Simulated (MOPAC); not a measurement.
# CH5Si (SMILES C[SiH2]) at AM1

What is the adiabatic ionisation energy of CH5Si at AM1? 

The calculation is run with MOPAC 23.2.5.

10 further runs of the same task are left out: 10 set aside as unsound or not needed.

## (1) Starting point

CH5Si: 7 atoms, total charge 0, spin state doublet. SMILES: `C[SiH2]`. All atoms were displaced at random from a relaxed shape. The run starts from this shape.

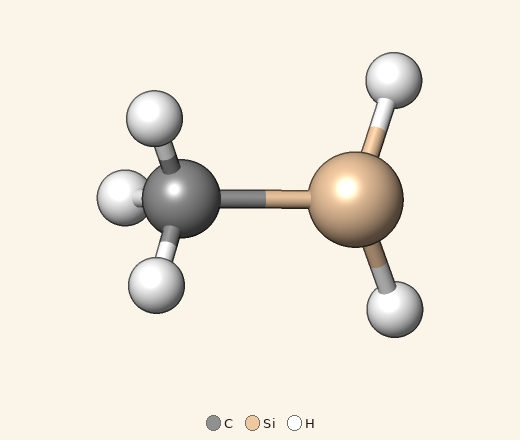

Viewed from a chosen angle; carbon grey, silicon light orange, hydrogen white.

## (2) A geometry optimisation at AM1

The input, input.mop:

```
AM1 EF DISP DOUBLET BONDS GNORM=0.05 CYCLES=300 PRECISE AUX(PRECISION=6) THREADS=1
CH5Si

C -0.130775 1 -0.804716 1 0.090031 1
Si 0.198234 1 1.020892 1 0.327918 1
H -0.203034 1 -1.066188 1 -0.953232 1
H 0.701807 1 -1.382762 1 0.515982 1
H -1.032840 1 -1.120247 1 0.590263 1
H -0.940888 1 1.842777 1 -0.204704 1
H 1.439546 1 1.473388 1 -0.335823 1
```

The run is started by

```bash
$ mopac input.mop
```

input.out:

```text
MOPAC v23.2.5
AM1 CALCULATION RESULTS
[...]
 *  GNORM      - EXIT WHEN GRADIENT NORM DROPS BELOW 0.050
[...]
           Empirical Formula: C H5 Si  =     7 atoms
      MOLECULAR POINT GROUP   :   Cs
[...]
 CYCLE:     1 TIME:   0.000 TIME LEFT:  2.00D  GRAD.:    72.093 HEAT:  10.13957
[...]
 CYCLE:    21 TIME:   0.000 TIME LEFT:  2.00D  GRAD.:     0.029 HEAT:  7.101790
[...]
     SCF FIELD WAS ACHIEVED
[...]
                              SUM =          7.10179 KCAL/MOL = FINAL HEAT OF FORMATION
          TOTAL ENERGY            =       -279.89922 EV
          ELECTRONIC ENERGY       =       -722.10127 EV
          CORE-CORE REPULSION     =        442.20205 EV
          COSMO AREA              =         94.25 SQUARE ANGSTROMS
          COSMO VOLUME            =         81.32 CUBIC ANGSTROMS
          GRADIENT NORM           =          0.02911          =       0.01100 PER ATOM
          IONIZATION POTENTIAL    =          8.567762 EV
          ALPHA SOMO LUMO (EV)    =         -8.568  1.801
          BETA  SOMO LUMO (EV)    =        -11.627 -0.654
          NO. OF ALPHA ELECTRONS  =          7
          NO. OF BETA  ELECTRONS  =          6
          MOLECULAR WEIGHT        =         45.1360         POINT GROUP:  Cs
[...]
                             CARTESIAN COORDINATES
   1    C       -0.111333349    -0.765486346     0.101591392
   2   Si        0.181976909     0.987351467     0.281633101
   3    H       -0.204137984    -1.066243543    -0.970718124
   4    H        0.719055691    -1.370353652     0.537189720
   5    H       -1.052680834    -1.082083064     0.610132397
   6    H       -0.930675253     1.845338872    -0.105835620
   7    H        1.451732613     1.461938082    -0.253862653
           Empirical Formula: C H5 Si  =     7 atoms
      MOLECULAR POINT GROUP   :   Cs
[...]
              NET ATOMIC CHARGES AND DIPOLE CONTRIBUTIONS
  ATOM NO.   TYPE          CHARGE      No. of ELECS.   s-Pop       p-Pop
    1          C          -0.516864        4.5169     1.25797     3.25890
    2         Si           0.573464        3.4265     0.91620     2.51033
    3          H           0.094563        0.9054     0.90544
    4          H           0.093465        0.9065     0.90654
    5          H           0.093302        0.9067     0.90670
    6          H          -0.168958        1.1690     1.16896
    7          H          -0.168971        1.1690     1.16897
 DIPOLE           X         Y         Z       TOTAL
 POINT-CHG.     0.113     0.352     0.889     0.963
 HYBRID        -0.178    -0.804    -0.794     1.144
 SUM           -0.065    -0.452     0.096     0.467
[...]
                    (S**2)  =    0.763458
[...]
 * JOB ENDED NORMALLY *
[...]
```

Run time: 0.1 s. Hardware: 1 thread of Arm Neoverse N1, shared host.

Steps, from the record of the run:

| step | energy from the first frame kept (eV) | largest force (eV/Å) |
| --- | --- | --- |
| 0 | 0.0000 | 2.0776 |
| 1 | -0.0570 | 1.6381 |
| 2 | -0.0694 | 2.0971 |
| 3 | -0.0902 | 1.1780 |
| 4 | -0.1266 | 0.2699 |
| 5 | -0.1294 | 0.1290 |
| 6 | -0.1302 | 0.0745 |
| 7 | -0.1308 | 0.0517 |
| 8 | -0.1312 | 0.0406 |
| 9 | -0.1315 | 0.0308 |
| 10 | -0.1316 | 0.0212 |
| 11 | -0.1317 | 0.0111 |
| 12 | -0.1317 | 0.0074 |
| 13 | -0.1317 | 0.0072 |
| 14 | -0.1317 | 0.0041 |
| 15 | -0.1317 | 0.0032 |
| 16 | -0.1317 | 0.0025 |
| 17 | -0.1317 | 0.0024 |
| 18 | -0.1317 | 0.0022 |
| 19 | -0.1317 | 0.0012 |
| 20 | -0.1317 | 0.0007 |

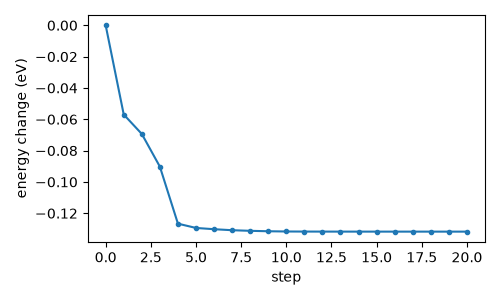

Energy along the run.

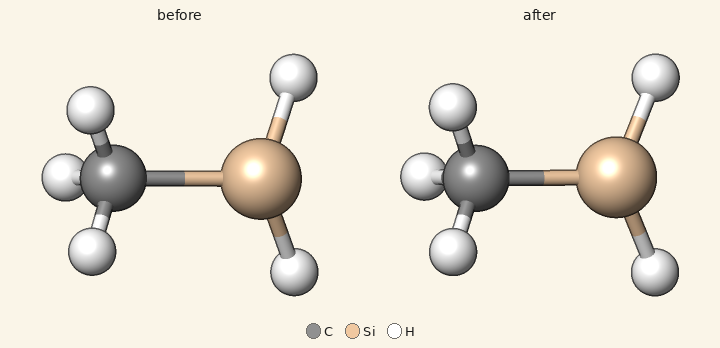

Before and after, at one scale.

After the run. Bond lengths: C1–Si2 1.786 Å, C1–H3 1.118 Å, C1–H4 1.116 Å, C1–H5 1.116 Å, Si2–H6 1.457 Å, Si2–H7 1.457 Å. Angles: C1–Si2–H6 115.2°, C1–Si2–H7 115.2°, Si2–C1–H3 112.0°, Si2–C1–H4 111.7°, Si2–C1–H5 111.8°, H6–Si2–H7 112.1°, H3–C1–H4 106.9°, H3–C1–H5 106.9°, H4–C1–H5 107.2°.

## (3) The singlet cation: a geometry optimisation at AM1

The input, job.mop:

```
AM1 DISP GNORM=0.05 CYCLES=300 CHARGE=1 AUX(PRECISION=9) THREADS=1
optimise of CH5Si

C     -0.111333 +1    -0.765486 +1     0.101591 +1
Si     0.181977 +1     0.987351 +1     0.281633 +1
H     -0.204138 +1    -1.066244 +1    -0.970718 +1
H      0.719056 +1    -1.370354 +1     0.537190 +1
H     -1.052681 +1    -1.082083 +1     0.610132 +1
H     -0.930675 +1     1.845339 +1    -0.105836 +1
H      1.451733 +1     1.461938 +1    -0.253863 +1
```

The run is started by

```bash
$ mopac job.mop
```

job.out:

```text
MOPAC v23.2.5
AM1 CALCULATION RESULTS
[...]
 *  GNORM      - EXIT WHEN GRADIENT NORM DROPS BELOW 0.050
[...]
           Empirical Formula: C H5 Si  =     7 atoms
      MOLECULAR POINT GROUP   :   Cs
[...]
 CYCLE:     1 TIME:   0.008 TIME LEFT:  2.00D  GRAD.:    80.285 HEAT:  199.9379
[...]
 CYCLE:    24 TIME:   0.008 TIME LEFT:  2.00D  GRAD.:     0.034 HEAT:  190.3081
[...]
     SCF FIELD WAS ACHIEVED
[...]
                              SUM =        190.30814 KCAL/MOL = FINAL HEAT OF FORMATION
          TOTAL ENERGY            =       -271.95464 EV
          ELECTRONIC ENERGY       =       -718.34065 EV
          CORE-CORE REPULSION     =        446.38601 EV
          COSMO AREA              =         93.85 SQUARE ANGSTROMS
          COSMO VOLUME            =         80.71 CUBIC ANGSTROMS
          GRADIENT NORM           =          0.03401          =       0.01286 PER ATOM
          IONIZATION POTENTIAL    =         17.675217 EV
          HOMO LUMO ENERGIES (EV) =        -17.675 -7.600
          NO. OF FILLED LEVELS    =          6
          MOLECULAR WEIGHT        =         45.1360         POINT GROUP:  Cs
[...]
                             CARTESIAN COORDINATES
   1    C       -0.103896136    -0.724477378     0.124647988
   2   Si        0.166767717     0.953839724     0.130558288
   3    H       -0.205718802    -1.147682602    -0.925680367
   4    H        0.724667558    -1.343727667     0.573827105
   5    H       -1.051008168    -1.059273877     0.635705410
   6    H       -0.927792780     1.883343278     0.205409654
   7    H        1.497760779     1.491269984     0.045536587
           Empirical Formula: C H5 Si  =     7 atoms
      MOLECULAR POINT GROUP   :   Cs
[...]
              NET ATOMIC CHARGES AND DIPOLE CONTRIBUTIONS
  ATOM NO.   TYPE          CHARGE      No. of ELECS.   s-Pop       p-Pop
    1          C          -0.754605        4.7546     1.27817     3.47644
    2         Si           1.506145        2.4939     0.89865     1.59521
    3          H           0.204730        0.7953     0.79527
    4          H           0.184315        0.8157     0.81569
    5          H           0.182708        0.8173     0.81729
    6          H          -0.161483        1.1615     1.16148
    7          H          -0.161810        1.1618     1.16181
 DIPOLE           X         Y         Z       TOTAL
 POINT-CHG.     0.286     1.753    -0.153     1.783
 HYBRID        -0.156    -0.974    -0.034     0.987
 SUM            0.130     0.778    -0.188     0.811
[...]
 * JOB ENDED NORMALLY *
[...]
```

Wall time 0.08 s (1 thread of Arm Neoverse N1, shared host).

Steps, from the record of the run:

| step | energy from the first frame kept (eV) | largest force (eV/Å) |
| --- | --- | --- |
| 0 | 0.0000 | 2.4931 |
| 1 | -0.1268 | 2.8401 |
| 2 | -0.2864 | 1.9511 |
| 3 | -0.2917 | 2.3555 |
| 4 | -0.3730 | 0.6238 |
| 5 | -0.3899 | 0.6980 |
| 6 | -0.4018 | 0.2516 |
| 7 | -0.4065 | 0.1747 |
| 8 | -0.4139 | 0.1311 |
| 9 | -0.4158 | 0.0920 |
| 10 | -0.4170 | 0.0882 |
| 11 | -0.4173 | 0.0606 |
| 12 | -0.4175 | 0.0153 |
| 13 | -0.4176 | 0.0064 |
| 14 | -0.4176 | 0.0055 |
| 15 | -0.4176 | 0.0048 |
| 16 | -0.4176 | 0.0036 |
| 17 | -0.4176 | 0.0036 |
| 18 | -0.4176 | 0.0037 |
| 19 | -0.4176 | 0.0026 |
| 20 | -0.4176 | 0.0021 |
| 21 | -0.4176 | 0.0020 |
| 22 | -0.4176 | 0.0014 |
| 23 | -0.4176 | 0.0007 |

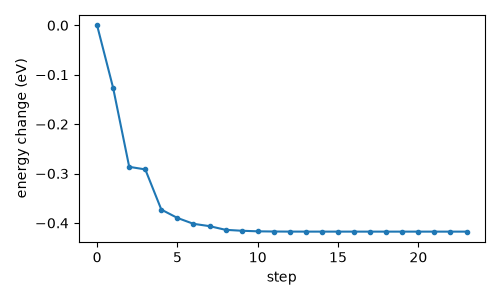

Energy along the run.

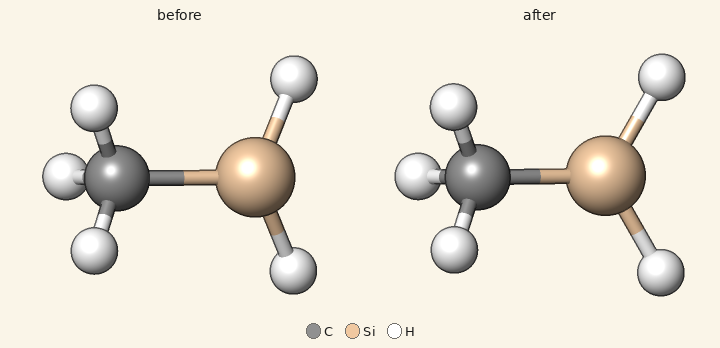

Before and after, at one scale.

After the run. Bond lengths: C1–Si2 1.700 Å, C1–H3 1.137 Å, C1–H4 1.128 Å, C1–H5 1.127 Å, Si2–H6 1.438 Å, Si2–H7 1.438 Å. Angles: C1–Si2–H6 121.1°, C1–Si2–H7 121.1°, Si2–C1–H3 112.6°, Si2–C1–H4 115.1°, Si2–C1–H5 115.2°, H6–Si2–H7 117.8°, H3–C1–H4 103.3°, H3–C1–H5 103.5°, H4–C1–H5 105.9°.

## (4) Results

At AM1:

```
                                                               quantity           value
                                    run 1, AM1: total energy at the end    -10.28611 Eh
                                              run 1, AM1: dipole moment          0.47 D
                                 run 1, AM1: HOMO energy (over α and β)        -8.57 eV
                                 run 1, AM1: LUMO energy (over α and β)        -0.65 eV
                                          run 1, AM1: heat of formation    7.1 kcal/mol
                                                       run 1, AM1: ⟨S²⟩           0.763
                                singlet cation: total energy at the end     -9.99415 Eh
                                            singlet cation: HOMO energy       -17.68 eV
                                            singlet cation: LUMO energy        -7.60 eV
                                          singlet cation: HOMO–LUMO gap        10.08 eV
                                      singlet cation: heat of formation  190.3 kcal/mol
adiabatic ionisation energy (to the singlet cation, no zero-point term)        7.945 eV
```

What this shows: The adiabatic ionisation energy (to the singlet cation, no zero-point term) is 7.94 eV (767 kJ/mol). The optimisation (run 1, AM1) took 20 steps and changed the energy by -0.132 eV. The optimisation (singlet cation) took 23 steps and changed the energy by -0.418 eV.
